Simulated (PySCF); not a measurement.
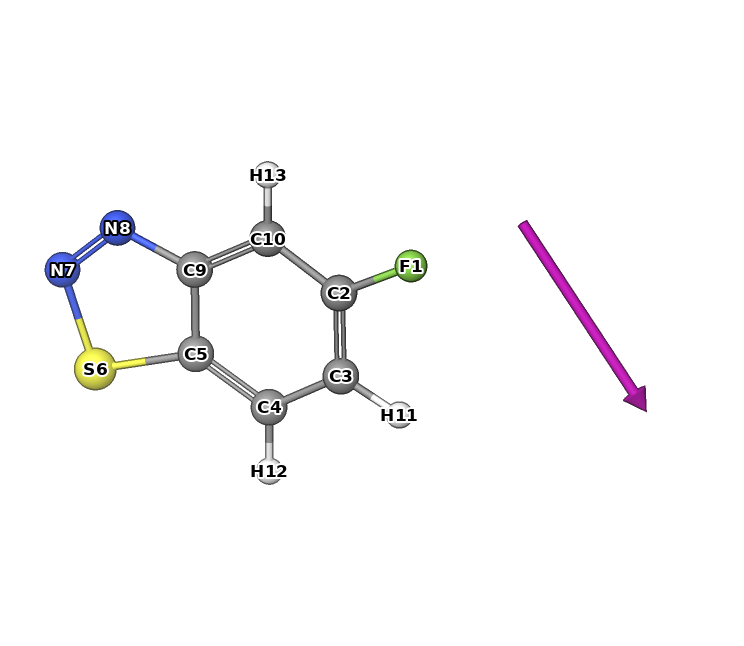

The arrow beside the molecule shows the direction of the dipole moment, from the negative to the positive end (its length means nothing). The geometry was computed by an optimisation with GFN2-xTB. No frequency run is at hand to confirm it as a minimum. Method: CAM-B3LYP/def2-SVPD, gas phase (PySCF 2.14.0).

Q: Estimate the dipole moment.

A: 3.30 D; it points from the side of N8 to the side of H11 (the outermost atoms at the two ends).

The TDDFT CAM-B3LYP/def2-SVPD run behind this (13 atoms in its input) took 2 min of wall time on one thread (processor not recorded).
